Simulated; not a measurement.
# Structure of SiGe

SiGe in the tetragonal space group I4̄m2, with a = 3.926 Å and c = 16.642 Å. The picture shows the structure after relaxing cell and atoms with r²SCAN.

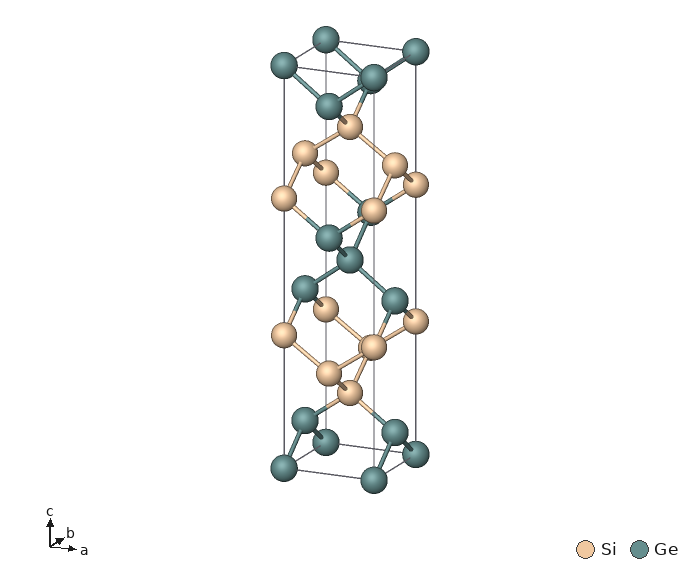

Thin lines mark the conventional cell.

Of the 6 Si atoms in the cell, 4 have two Ge and two Si neighbours, 2.37–2.40 Å away, at the corners of a tetrahedron. The other 2 have four Si neighbours, 2.37 Å away, at the corners of a tetrahedron. Of the 6 Ge atoms in the cell, 4 have two Ge and two Si neighbours, 2.40–2.43 Å away, at the corners of a tetrahedron. The other 2 have four Ge neighbours, 2.43 Å away, at the corners of a tetrahedron. Taken together, the bonds run through the whole crystal in three dimensions.

The conventional cell holds 6 formula units in 256.5 Å³, which makes a density of 3.91 g/cm³. The structure was constructed for the calculation and doesn't come from an experiment.

Cost of the run (cell relaxation, r2SCAN, SiGe, 6 atoms, k-mesh 8×8×8, cutoff 500 eV): 2.4 min of wall time on 4 threads of Intel Xeon at 2.50GHz (Skylake/Cascade Lake), shared host.
